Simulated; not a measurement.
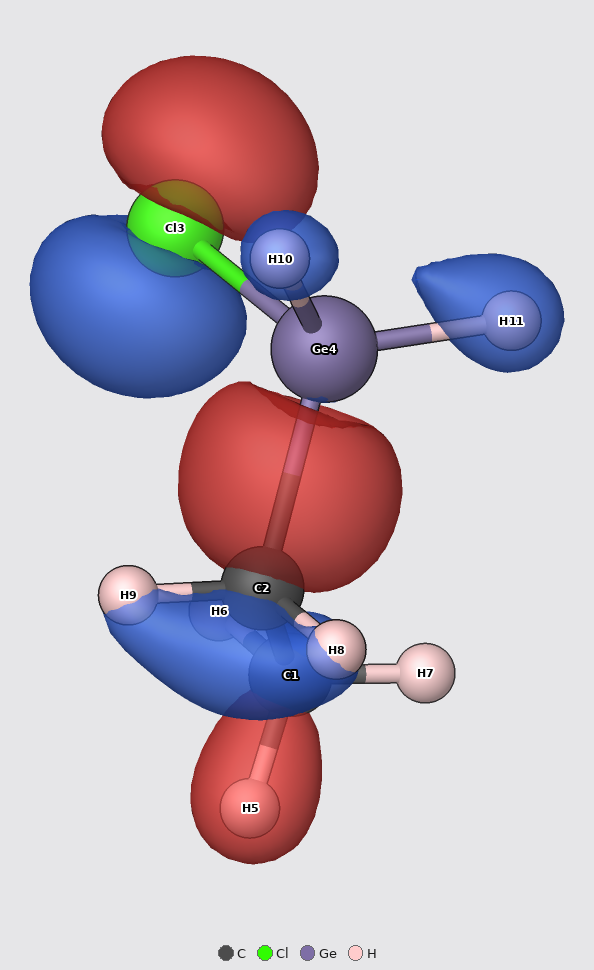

C2H7ClGe (SMILES C[CH2][GeH2][Cl]). The HOMO at ±0.15 Å⁻³ᐟ² (red and blue are the two phases), seen at an oblique angle.

Geometry: PBE0-D3(BJ)/def2-SVP.

Method: isolated molecule in a Gaussian basis; Kohn-Sham density functional theory, functional PBE0.

Input

```
crystal:
  periodic: [false, false, false]
  atoms:
    - {symbol: C, position_ang: [1.523173, 1.601098, -0.294473]}
    - {symbol: C, position_ang: [1.764164, 0.122098, -0.024895]}
    - {symbol: Cl, position_ang: [-0.591957, -0.655882, -2.223748]}
    - {symbol: Ge, position_ang: [0.157693, -0.966879, -0.204222]}
    - {symbol: H, position_ang: [2.457171, 2.179568, -0.221157]}
    - {symbol: H, position_ang: [1.110313, 1.756303, -1.302861]}
    - {symbol: H, position_ang: [0.809434, 2.034578, 0.423752]}
    - {symbol: H, position_ang: [2.155518, -0.045476, 0.993382]}
    - {symbol: H, position_ang: [2.511279, -0.293185, -0.720569]}
    - {symbol: H, position_ang: [0.433371, -2.473289, -0.061746]}
    - {symbol: H, position_ang: [-0.966738, -0.517549, 0.745925]}
basis:
  gaussian:
    orbitals: def2-TZVPD
output:
  forces: true
  orbitals: {seedname: orbitals}
hamiltonian:
  xc: pbe0
```

Command:

```sh
dft run input.yaml --threads 2 --pin off --max-ram 4350MiB --events-out events.jsonl --progress --plain --runs-dir runs
```

What is the character of this orbital?

It lies mainly on Cl3 (about 40 %), C2 (about 20 %) and Ge4 (about 15 %). Its energy is −8.29 eV.

Time and hardware: the run behind this (11 atoms in its input) took 8.4 s of wall time on 2 threads of Arm Neoverse V2. The host was shared, and the program was a development build.
